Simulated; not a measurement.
# Layer-resolved density of states of 1T-PtSeTe monolayer

The density of states of 1T-PtSeTe monolayer, projected onto the atoms of each layer (LDA, 30 × 30 k-points in the plane). Symbols along the top name the layers, the dashed line is the valence edge. The brightest or darkest 1 % of values share one colour.

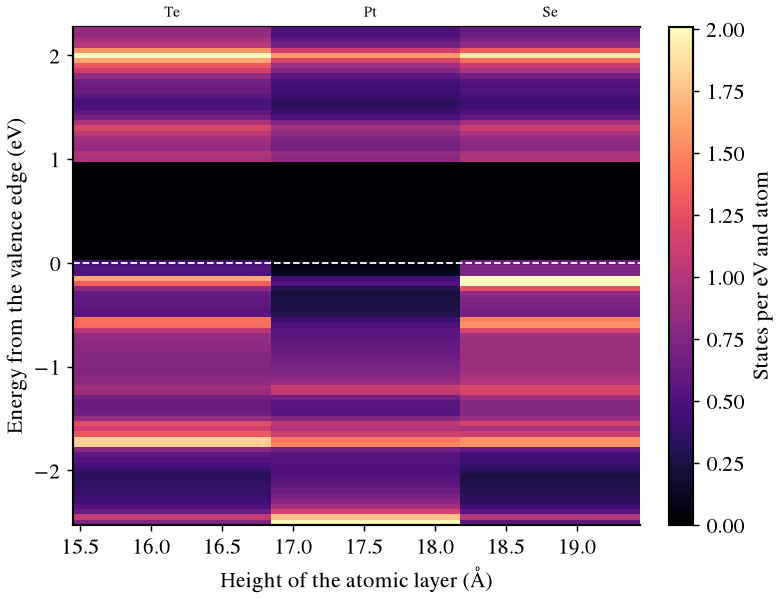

On this mesh of k-points the gap is 0.98 eV, and no layer has states in it. In the top 1 eV of the valence band the Se layer at 18.8 Å has the most states per atom (1.04 per eV), in the lowest 1 eV of the conduction band the Te layer at 16.1 Å (0.82). Only some of the empty bands were computed, so the map stops below the last of them and may lack states near its top. Spin–orbit coupling is left out. Whether such a sheet can be made isn't tested here.

Measured cost: 38 s on 4 threads of Intel Xeon Platinum 8488C (Sapphire Rapids), shared host (SCF, bands and DOS, LDA, TePtSe, 3 atoms, k-mesh 30×30×1, cutoff 420 eV).
